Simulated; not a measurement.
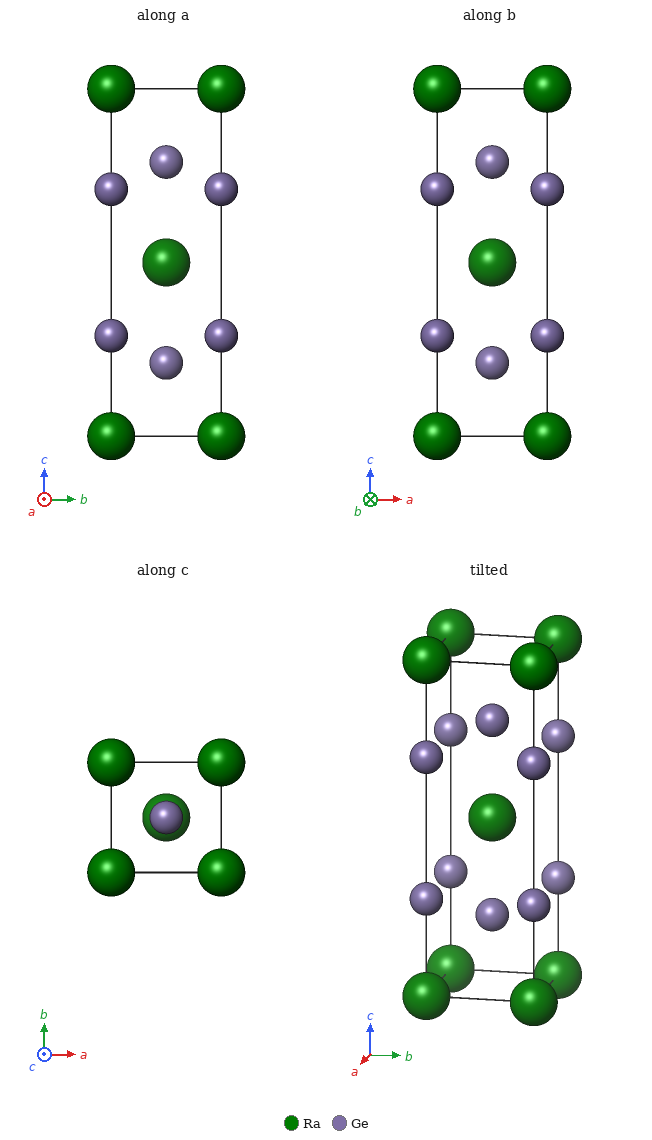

Spheres-only drawing of the structure, looking along the a axis, along the b axis, along the c axis and slightly off an axis. The parallelepiped is the conventional unit cell.

Lattice parameters: a = 3.9494 Å, b = 3.9494 Å, c = 12.4621 Å, α = 90.000°, β = 90.000°, γ = 90.000°.

> Reconstruct the structure as a CIF in P1 with every atom of the cell, with free fractional coordinates to two decimals.

```cif
data_structure
_symmetry_space_group_name_H-M 'P 1'
_symmetry_Int_Tables_number 1
_cell_length_a 3.9494
_cell_length_b 3.9494
_cell_length_c 12.4621
_cell_angle_alpha 90.000
_cell_angle_beta 90.000
_cell_angle_gamma 90.000
_cell_volume 194.38
loop_
_atom_site_label
_atom_site_type_symbol
_atom_site_fract_x
_atom_site_fract_y
_atom_site_fract_z
_atom_site_occupancy
Ra1 Ra 0.00 0.00 0.00 1
Ge1 Ge 0.00 0.00 0.29 1
Ge2 Ge 0.50 0.50 0.21 1
Ra2 Ra 0.50 0.50 0.50 1
Ge3 Ge 0.50 0.50 0.79 1
Ge4 Ge 0.00 0.00 0.71 1
```

The initial geometry was a structure type filled with these elements by a generator (whether the compound takes this form wasn't checked). It was relaxed at fixed volume with DFT PBE, scalar-relativistic, plane waves, PAW.

At this level of theory the cell isn't at rest (stretched, at -4 GPa), so its distances can differ from those at equilibrium, the more so the softer the solid.

Cost: the PBE fixed-volume relaxation behind this (3 atoms in its input) took 28 s on 2 threads (processor not recorded). The program was a development build.
